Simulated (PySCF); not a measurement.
**C₂H₈O₃S₂Si₂: density, localisation and related maps**

```tsv
atom	x (Å)	y (Å)	z (Å)
O	1.3633	-2.3115	-0.6413
Si	0.3873	-1.0782	-0.2932
O	1.2581	0.1492	0.2570
Si	2.7266	0.8530	0.4598
S	-0.7026	-0.4151	-2.0139
C	-1.7864	0.7809	-1.1179
O	-2.5920	0.2200	-0.1429
C	-2.0169	-0.0147	1.0940
S	-1.0477	-1.5803	1.2136
H	1.0130	-3.1289	-0.9865
H	3.6253	-0.1476	1.0192
H	2.3852	1.9318	1.3846
H	3.1460	1.3300	-0.8551
H	-1.1341	1.5635	-0.7124
H	-2.4486	1.1901	-1.8804
H	-2.8331	-0.1307	1.8062
H	-1.3504	0.8006	1.3991
```

Geometry: GFN2-xTB.

Level of theory: PBE0/pcSseg-1, SCF density, gas phase, non-relativistic (PySCF).

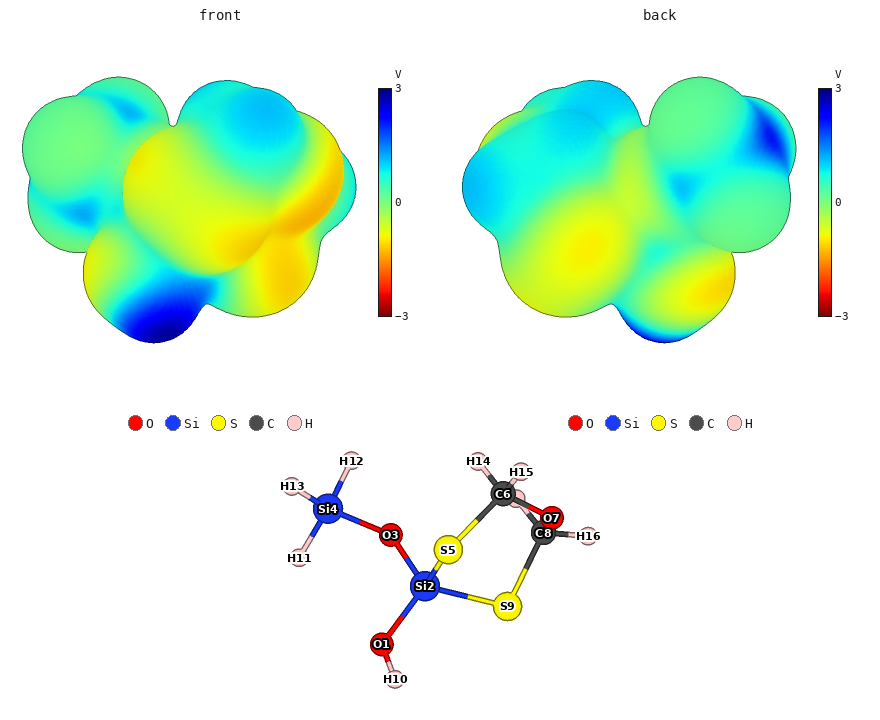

Figure 1. The electrostatic potential painted on the density surface at 0.002 e/bohr³, seen from the front and from behind; red is negative and blue positive. The bare structure is drawn below in the same view.

### Where is the surface potential most negative and most positive?

The most negative region (about −1.3 V) lies over O7, the most positive (about +2.7 V) over H10. O7 is a likely acceptor of a hydrogen bond.

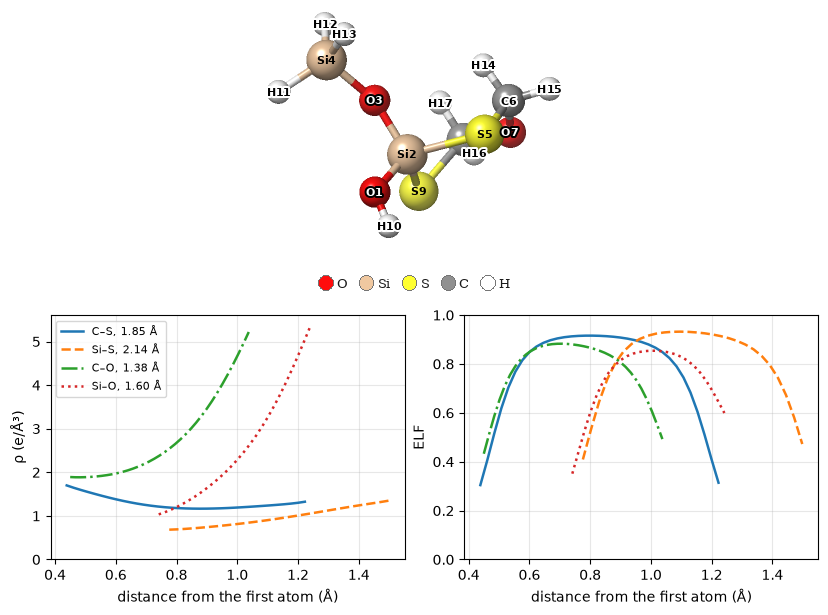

Figure 2. Total electron density and electron localisation function along straight lines between neighbouring atoms. The curves leave out the atomic cores. The structure is drawn too.

### Compare the contacts.

C–S (1.85 Å): ρ is about 1.2 e/Å³ halfway; the ELF peaks at about 0.90 between the atoms, as expected for a covalent bond.
Si–S (2.14 Å): ρ is about 0.87 e/Å³ halfway; the ELF peaks at about 0.95 between the atoms: localised, covalent bonding.
C–O (1.38 Å): the density is about 2.2 e/Å³ at the midpoint, with its minimum of 1.9 e/Å³ about 0.5 Å from C; the ELF peaks at about 0.90 between the atoms (a polar covalent bond).
Si–O (1.60 Å): ρ is about 1.2 e/Å³ halfway; the ELF peaks at about 0.85 between the atoms; a short, strongly polar bond.

The PBE0/pcSseg-1 NMR shielding run behind this (17 atoms in its input) took 38 s (wall time) on one thread of AMD EPYC 9R45, with a peak memory of 1 GiB. The host was shared with other jobs, which can slow a run.
